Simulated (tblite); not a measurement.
## C3H4ClO: energy and gradient calculation

System: C3H4ClO, multiplicity 2.
Method: GFN1-xTB, R-SCC (tblite 0.8.0).

The geometry comes from this level: GFN2-xTB.

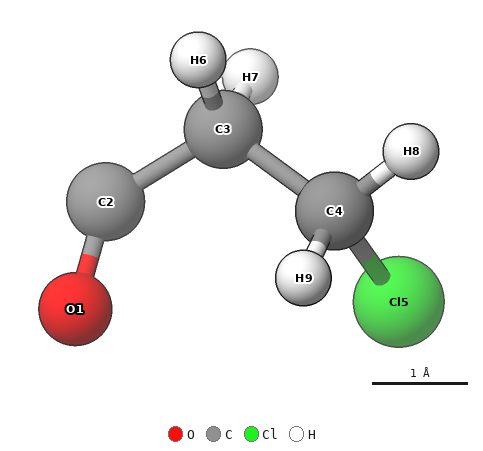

Figure 1. The structure (ball-and-stick view, seen at a tilt; atoms are numbered from 1 in the order of the input). Bond lengths as drawn: C–C 1.48 to 1.53 Å, C–Cl 1.78 Å, C–H 1.09 Å and C–O 1.19 Å.

**Input (xtb_job.py)**
```python
import json
import numpy as np
from tblite.interface import Calculator

symbols = ["O", "C", "C", "C", "Cl", "H", "H", "H", "H"]
numbers = np.array([8, 6, 6, 6, 17, 1, 1, 1, 1])
positions = np.array([  # bohr
    [-3.725746, -0.107677, 2.170558],
    [-1.633706, 0.601330, 2.564869],
    [0.756892, 0.414474, 1.112671],
    [0.450057, -0.637027, -1.568964],
    [-1.019961, 1.644156, -3.568256],
    [2.008495, -0.818554, 2.200983],
    [1.626714, 2.284943, 1.055015],
    [2.285945, -1.070246, -2.396116],
    [-0.748709, -2.311362, -1.570740],
])

xtb = Calculator("GFN1-xTB", numbers, positions, charge=0, uhf=1)
xtb.set("verbosity", 0)
xtb.set("accuracy", 0.1)
res = xtb.singlepoint()

print(f"Total energy: {res.get('energy') * 2625.4996:.8f} kJ/mol")
eps = np.atleast_2d(res.get("orbital-energies")) * 27.211386
occ = np.atleast_2d(res.get("orbital-occupations"))
filled = occ.sum(axis=0) if eps.shape[0] == 1 else occ[0]
homo = np.nonzero(filled > 0.5)[0].max()
print(f"HOMO {eps[0, homo]:.4f} eV")
if homo + 1 < eps.shape[1]:
    print(f"LUMO {eps[0, homo + 1]:.4f} eV, gap {eps[0, homo + 1] - eps[0, homo]:.4f} eV")
mu = res.get("dipole") * 2.541746
print(f"dipole: {np.linalg.norm(mu):.4f} D, components " + " ".join(f"{c:.4f}" for c in mu))
q = res.get("charges")
g = res.get("gradient")
print("atom     charge      dE/dx        dE/dy        dE/dz   (Eh/bohr)")
for i, s in enumerate(symbols):
    print(f"{s:<2}{i + 1:<3} {q[i]:9.4f} {g[i, 0]:12.7f} {g[i, 1]:12.7f} {g[i, 2]:12.7f}")
print(f"gradient norm {np.linalg.norm(g):.6f} Eh/bohr")
out = {k: np.asarray(res.get(k)).tolist() for k in ("energy", "gradient", "charges", "dipole", "orbital-energies", "orbital-occupations")}
out.update(symbols=symbols, positions=(positions * 0.529177210903).tolist())
json.dump(out, open("results.json", "w"))
```

Machine: 1 thread of Intel Xeon @ 2.50GHz (Skylake/Cascade Lake), 189 GiB of memory available, shared host.

Run as:
```bash
python xtb_job.py
```

**The program's output**
```
Total energy: -45563.94129176 kJ/mol
HOMO -9.4357 eV
LUMO -7.7480 eV, gap 1.6876 eV
dipole: 4.1510 D, components 4.0357 -0.8133 0.5318
atom     charge      dE/dx        dE/dy        dE/dz   (Eh/bohr)
O 1     -0.3896   -0.0050032    0.0011476    0.0040086
C 2      0.3141    0.0036547   -0.0027503   -0.0071573
C 3     -0.0666   -0.0016601    0.0020431    0.0043398
C 4      0.0730    0.0049157   -0.0043555    0.0047123
Cl5     -0.1391   -0.0015248    0.0015392   -0.0021111
H 6      0.0600    0.0006709   -0.0002965   -0.0008204
H 7      0.0554    0.0004581    0.0003254   -0.0004525
H 8      0.0400   -0.0004411    0.0011346   -0.0015574
H 9      0.0528   -0.0010702    0.0012125   -0.0009621
gradient norm 0.014967 Eh/bohr
```

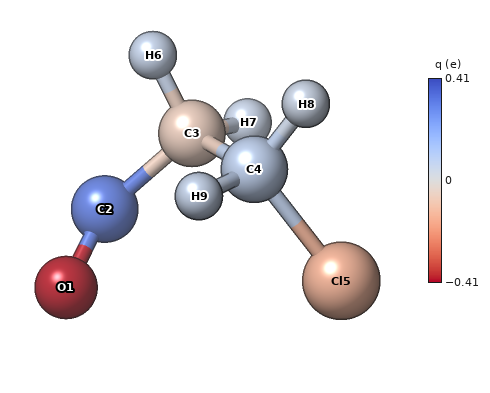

Figure 2. Mulliken charges, as the colour of each atom (ball-and-stick view, seen at a tilt; atoms are numbered from 1 in the order of the input). By element: O −0.39, C −0.07 to +0.31, Cl −0.14 and H +0.04 to +0.06 e.

**Summary**

| quantity | value |
| --- | --- |
| outcome | converged |
| total energy | −17.354389 hartree |
| basis functions | 33 |
| largest force | 0.437 eV/Å |
| dipole moment | 4.15 D |
| wall time | 0.66 s |
| peak memory | 0.067 GiB |

**Notes**

The record of the run, not the program, notes: no spin polarisation.
